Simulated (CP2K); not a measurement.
# C3H6BrCl (SMILES CCC(Cl)Br): MNDOD

What is the energy change on altering one bond length of C3H6BrCl at MNDOD? 

The results are computed with CP2K 2026.2.

6 further runs of the same task are left out: 2 that didn't finish, 4 set aside as unsound or not needed.

**1. The system as given**

The species is C3H6BrCl (11 atoms), meant as a singlet with charge 0. As SMILES, `CCC(Cl)Br`. Geometry: a rough force-field guess. This is one conformer, not always the lowest.

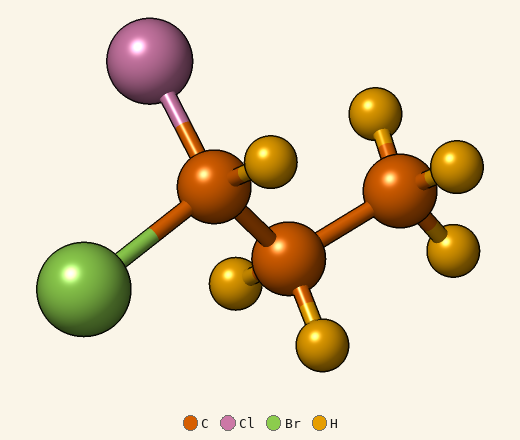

The structure, seen from a chosen angle (carbon orange, chlorine pink, bromine green, hydrogen amber).

**2. Energy and forces at MNDOD**

qs.inp

```
&GLOBAL
  PROJECT_NAME qs
  RUN_TYPE ENERGY_FORCE
  PRINT_LEVEL MEDIUM
&END GLOBAL
&FORCE_EVAL
  METHOD Quickstep
  &DFT
    &QS
      METHOD MNDOD
      EPS_DEFAULT 1.0E-10
      &SE
        &COULOMB
          CUTOFF [angstrom] 50
          RC_RANGE [angstrom] 0
        &END COULOMB
        &EXCHANGE
          CUTOFF [angstrom] 50
          RC_RANGE [angstrom] 0
        &END EXCHANGE
      &END SE
    &END QS
    &POISSON
      PERIODIC NONE
      POISSON_SOLVER ANALYTIC
    &END POISSON
    &SCF
      SCF_GUESS ATOMIC
      EPS_SCF 1.0E-06
      MAX_SCF 30
      &OT
        MINIMIZER DIIS
        PRECONDITIONER FULL_SINGLE_INVERSE
      &END OT
      &OUTER_SCF
        EPS_SCF 1.0E-06
        MAX_SCF 8
      &END OUTER_SCF
    &END SCF
    &PRINT
      &MOMENTS
        PERIODIC F
        REFERENCE COM
        MAX_MOMENT 1
      &END MOMENTS
      &MO_CUBES
        NLUMO 5
        NHOMO -1
        WRITE_CUBE F
      &END MO_CUBES
      &HIRSHFELD OFF
      &END HIRSHFELD
    &END PRINT
  &END DFT
  &SUBSYS
    &CELL
      ABC 13.7 13 13.9
      PERIODIC NONE
    &END CELL
    &COORD
      C      5.957500     6.976350     8.156250
      C      6.857900     7.216150     6.971650
      C      7.301400     5.906950     6.343950
      Cl     6.085600     5.009550     5.592250
      Br     8.691300     6.272050     4.984550
      H      6.363600     6.408750     8.915450
      H      5.691700     7.990450     8.600050
      H      5.008700     6.573950     7.822350
      H      7.732200     7.803950     7.376650
      H      6.377900     7.849750     6.239650
      H      7.805400     5.261750     7.120650
    &END COORD
  &END SUBSYS
  &PRINT
    &FORCES ON
    &END FORCES
  &END PRINT
&END FORCE_EVAL
```

Launch:

```console
$ OMP_NUM_THREADS=1 cp2k.psmp qs.inp > qs.out
```

Log:

```text
CP2K| version string:                                       CP2K version 2026.2
[...]
 GLOBAL| Method name                                                        CP2K
[...]
 GLOBAL| Run type                                                   ENERGY_FORCE
[...]
                             - Atoms:                                         11
[...]
                             - Spherical basis functions:                     36
[...]
 Number of electrons:                                                         32
[...]
     1 OT DIIS     0.80E-01    0.0     0.21624479       -30.4451982492 -3.04E+01
[...]
    14 OT DIIS     0.80E-01    0.0     0.00000042       -36.1099533665 -2.26E-10
  *** SCF run converged in    14 steps ***
  Core-core repulsion energy [eV]:                           2350.57920797850738
  Core Hamiltonian energy [eV]:                             -1553.43482785850370
  Two-electron integral energy [eV]:                        -3559.49236443756536
  Electronic energy [eV]:                                   -3333.18101007728637
  Total energy [eV]:                                         -982.60180209877899
  Atomic reference energy [eV]:                               982.08298362723770
  Heat of formation [kcal/mol]:                               -11.96423912697395
[...]
 SE_DIPOLE| Moment [Debye]          0.61706877      -0.50895252      -2.01896049
 SE_DIPOLE| Derivative [a.u.]       0.00000000       0.00000000       0.00000000
 *** WARNING in qs_scf_post_se.F:140 :: Printing of MO cube files not ***
 *** implemented for Semi-Empirical method.                           ***
 ENERGY| Total FORCE_EVAL ( QS ) energy [hartree]            -36.109953366541077
 FORCES| Atomic forces [hartree/bohr]
 FORCES|   Atom     x               y               z               |f|
 FORCES|      1 -3.69711027E-02  6.62253056E-02 -1.73718904E-02   7.78102571E-02
 FORCES|      2  2.22311903E-02  4.70300284E-03  1.68119761E-02   2.82663510E-02
 FORCES|      3  7.01594563E-02  1.59308721E-02  1.11934067E-02   7.28109493E-02
 FORCES|      4 -5.29892639E-02 -3.68968386E-02 -2.86522985E-02   7.06412981E-02
 FORCES|      5 -6.38826005E-04 -2.73438101E-04  6.31962652E-03   6.35771551E-03
 FORCES|      6  2.60415421E-02 -3.73186351E-02  4.50535351E-02   6.40364229E-02
 FORCES|      7  3.92170468E-03 -1.20451503E-02 -2.52852387E-03   1.29173854E-02
 FORCES|      8 -2.05866269E-02 -1.25423769E-02 -1.75391539E-03   2.41701602E-02
 FORCES|      9 -3.73965237E-04 -5.54616378E-03 -8.16031128E-03   9.87372589E-03
 FORCES|     10 -1.22770454E-02  1.69681966E-02 -1.66603575E-02   2.67621571E-02
 FORCES|     11  1.48293672E-03  7.95225655E-04 -4.25124748E-03   4.57215380E-03
 FORCES| Sum     1.33226763E-15 -8.46545056E-16  9.15933995E-16
 FORCES| Total atomic force                                       1.82496867E-15
[...]
```

Run time: 0.97 s. Hardware: 1 thread of Arm Neoverse N1, shared host; peak memory 0.14 GiB.

**3. The distorted shape**

mol.inp

```
&global
 project mol
 run_type ENERGY_FORCE
 print_level MEDIUM
&end
&force_eval
 method QUICKSTEP
 &dft
  &qs
   method MNDOD
   eps_default 1.0E-10
   &se
    &coulomb
     cutoff [angstrom] 50
     rc_range [angstrom] 0
    &end
    &exchange
     cutoff [angstrom] 50
     rc_range [angstrom] 0
    &end
   &end
  &end
  &poisson
   periodic NONE
   poisson_solver ANALYTIC
  &end
  &scf
   scf_guess ATOMIC
   eps_scf 1.0E-06
   max_scf 30
   &ot
    minimizer DIIS
    preconditioner FULL_SINGLE_INVERSE
   &end
   &outer_scf
    eps_scf 1.0E-06
    max_scf 8
   &end
  &end
  &print
   &moments
    periodic F
    reference COM
    max_moment 1
   &end
   &mo_cubes
    nlumo 5
    nhomo -1
    write_cube F
   &end
   &hirshfeld OFF
   &end
  &end
 &end
 &subsys
  &cell
   abc 13.7 13.1 13.9
   periodic NONE
  &end
  &coord
   C      5.957500     6.985818     8.156250
   C      6.857900     7.225618     6.971650
   C      7.301400     5.916418     6.343950
   Cl     6.085600     5.019018     5.592250
   Br     8.691300     6.281518     4.984550
   H      6.363600     6.418218     8.915450
   H      5.691700     7.999918     8.600050
   H      5.008700     6.583418     7.822350
   H      7.732200     7.813418     7.376650
   H      6.209898     8.080982     5.983447
   H      7.805400     5.271218     7.120650
  &end
 &end
 &print
  &forces ON
  &end
 &end
&end
```

Launch:

```console
$ OMP_NUM_THREADS=1 cp2k.psmp -i mol.inp -o mol.out
```

Log, cut to the lines that bear on the results:

```text
CP2K| version string:                                       CP2K version 2026.2
[...]
 GLOBAL| Method name                                                        CP2K
[...]
 GLOBAL| Run type                                                   ENERGY_FORCE
[...]
                             - Atoms:                                         11
[...]
                             - Spherical basis functions:                     36
[...]
 Number of electrons:                                                         32
[...]
     1 OT DIIS     0.80E-01    0.0     0.21117182       -30.5151631470 -3.05E+01
[...]
    14 OT DIIS     0.80E-01    0.0     0.00000058       -36.0610121167 -1.64E-10
  *** SCF run converged in    14 steps ***
  Core-core repulsion energy [eV]:                           2331.81469283023762
  Core Hamiltonian energy [eV]:                             -1550.01391653514406
  Two-electron integral energy [eV]:                        -3526.14163851481226
  Electronic energy [eV]:                                   -3313.08473579255042
  Total energy [eV]:                                         -981.27004296231246
  Atomic reference energy [eV]:                               982.08298362723770
  Heat of formation [kcal/mol]:                                18.74685857331353
[...]
 SE_DIPOLE| Moment [Debye]          0.59901196      -0.49023934      -2.05190027
 SE_DIPOLE| Derivative [a.u.]       0.00000000       0.00000000       0.00000000
 *** WARNING in qs_scf_post_se.F:140 :: Printing of MO cube files not ***
 *** implemented for Semi-Empirical method.                           ***
 ENERGY| Total FORCE_EVAL ( QS ) energy [hartree]            -36.061012116693554
[...]
```

It took 0.97 s on 1 thread of Arm Neoverse N1, shared host; peak memory 0.14 GiB.

**4. Summary of results**

Level: MNDOD.

| quantity | value |
| --- | --- |
| first shape: total energy | -36.10995 Eh |
| first shape: dipole moment | 2.17 D |
| first shape: heat of formation at this unrelaxed shape | -12.0 kcal/mol |
| first shape: largest force on an atom | 4.001 eV/Å |
| distorted shape: total energy | -36.06101 Eh |
| distorted shape: dipole moment | 2.19 D |
| distorted shape: heat of formation at this unrelaxed shape | 18.7 kcal/mol |
| distorted shape: largest force on an atom | 6.063 eV/Å |
| energy change with the C2–H10 bond stretched from 1.081 to 1.459 Å | 1.332 eV |

What this shows: With the C2–H10 bond stretched from 1.081 to 1.459 Å the energy rises by 1.33 eV (128 kJ/mol). The first shape isn't relaxed at this level, so the change isn't measured from a minimum. The largest force (first shape) is 4.00 eV/Å: the shape isn't a stationary point for this species at this level.
